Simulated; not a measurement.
C₅H₁₆InN (In(NHMe2)Me3) (charge +1, doublet)

Input file:

```
crystal:
  periodic: [false, false, false]
  atoms:
    - {symbol: In, position_ang: [-0.039814, -0.401564, -1.003115]}
    - {symbol: N, position_ang: [-0.067547, -0.211277, 1.371604]}
    - {symbol: C, position_ang: [0.330206, 1.126999, 1.862413]}
    - {symbol: C, position_ang: [0.756921, -1.296711, 1.954431]}
    - {symbol: H, position_ang: [-1.047301, -0.377325, 1.648812]}
    - {symbol: H, position_ang: [-0.351068, 1.899157, 1.455618]}
    - {symbol: H, position_ang: [1.361994, 1.352496, 1.529144]}
    - {symbol: H, position_ang: [0.304565, 1.180469, 2.971511]}
    - {symbol: H, position_ang: [0.734982, -1.276459, 3.064666]}
    - {symbol: H, position_ang: [0.384589, -2.282448, 1.612444]}
    - {symbol: H, position_ang: [1.809391, -1.179249, 1.628570]}
    - {symbol: C, position_ang: [1.955209, 0.289610, -1.446856]}
    - {symbol: H, position_ang: [2.078975, 0.366094, -2.543129]}
    - {symbol: H, position_ang: [2.677188, -0.448031, -1.044042]}
    - {symbol: H, position_ang: [2.130140, 1.277271, -0.981089]}
    - {symbol: C, position_ang: [-1.253021, 1.776158, -1.656485]}
    - {symbol: H, position_ang: [-2.173018, 1.646128, -1.064336]}
    - {symbol: H, position_ang: [-1.312980, 1.577371, -2.738948]}
    - {symbol: H, position_ang: [-0.503492, 2.506395, -1.312669]}
    - {symbol: C, position_ang: [-1.732956, -1.710046, -1.291211]}
    - {symbol: H, position_ang: [-2.625033, -1.295410, -0.785359]}
    - {symbol: H, position_ang: [-1.483676, -2.699405, -0.859083]}
    - {symbol: H, position_ang: [-1.934254, -1.820244, -2.372882]}
basis:
  gaussian: {orbitals: def2-TZVP, initial_orbitals: start.molden}
total_charge: 1
magnetization: {spin_polarized: true, initial_magnetization: 1}
hamiltonian: {xc: pbe0, dispersion: d4}
scf: {omitted_lower_state_checks: [starts]}
output: {orbitals: {seedname: orbitals}}
```

Launched as:

```sh
dft run in.yaml --threads 2 --pin off --events-out ev --progress --plain --max-ram 31744MiB --backend cuda --devices 0, --max-vram 18GiB
```

Geometry: PBE-D4/def2-SVP; core potentials replace the inner electrons of In.

Theory: UKS PBE0-D4/def2-TZVP.

Q: Predict the electron density, electron localisation function and spin density between the atoms.

A: C–N (1.48 Å): ρ at the midpoint is about 1.8 e/Å³; the ELF peaks at about 0.95 between the atoms (a shared electron pair).
In–N (2.38 Å): ρ is about 0.38 e/Å³ halfway; the ELF is about 0.20 at the midpoint.
C–H (1.11 Å): ρ at the midpoint is about 2 e/Å³; the ELF climbs to about 1 towards the hydrogen, as it does in any bond to H (an ordinary covalent bond to hydrogen).
The unpaired spin (1 electron) lies mostly on C16 (about 0.7) and In1 (about 0.1), in electrons by Hirshfeld's partition.

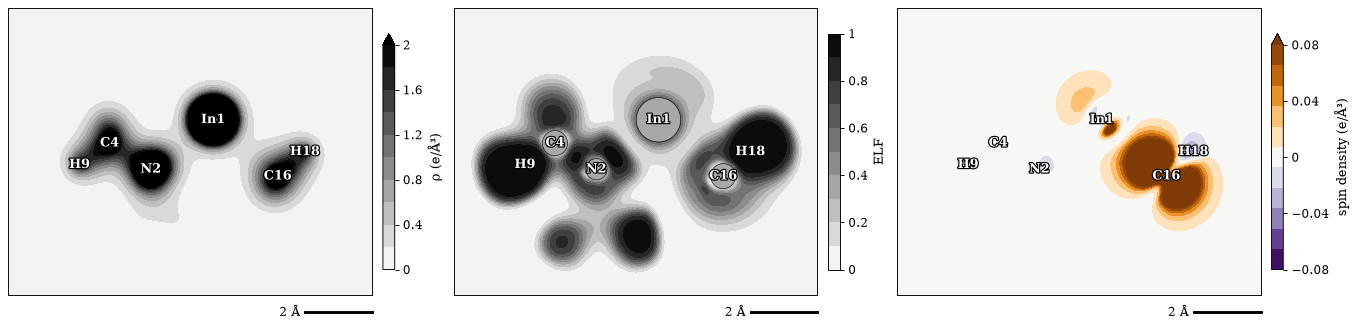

Computed electron density, electron localisation function and spin density on the plane of atoms N2, In1 and C16, in this order. Grey discs cover the atomic cores in the ELF map. 

The PBE0-D4/def2-TZVP single point behind this (23 atoms in its input) took 3.5 s of wall time on one NVIDIA H100 GPU, with 2 threads of AMD EPYC 7R13. The host and GPU were shared with other jobs. The program was a development build.
